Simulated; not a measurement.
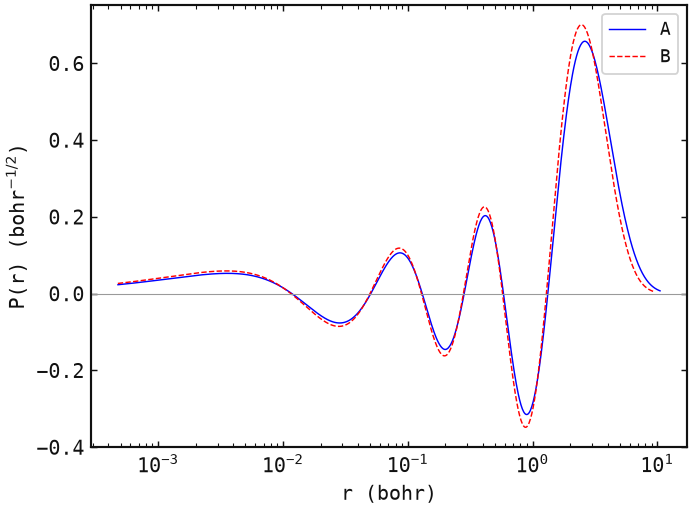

Two nuclei with the same 105 electrons, [Rn] 5f14 6d3 7s2 (high spin), were computed: Db; Z = 105.8 with 105 electrons. Theory: scalar-relativistic Kohn-Sham, PBE, spin-polarised, spherical densities, finite nucleus (computed with the in-house radial solver).

The plot shows P(r) = r R(r) of the 7s up orbital in both runs (large components where relativistic).

**Assign A and B.**

A is Db (⟨r⟩ = 3.08 bohr, eigenvalue −6.87 eV); B is Z = 105.8 with 105 electrons (⟨r⟩ = 2.82 bohr, eigenvalue −13.1 eV). The larger nuclear charge pulls the orbital in.

Time and hardware: of two timed runs behind this, the shorter took 0.39 s of wall time and the longer 0.41 s, on one thread (processor not recorded).
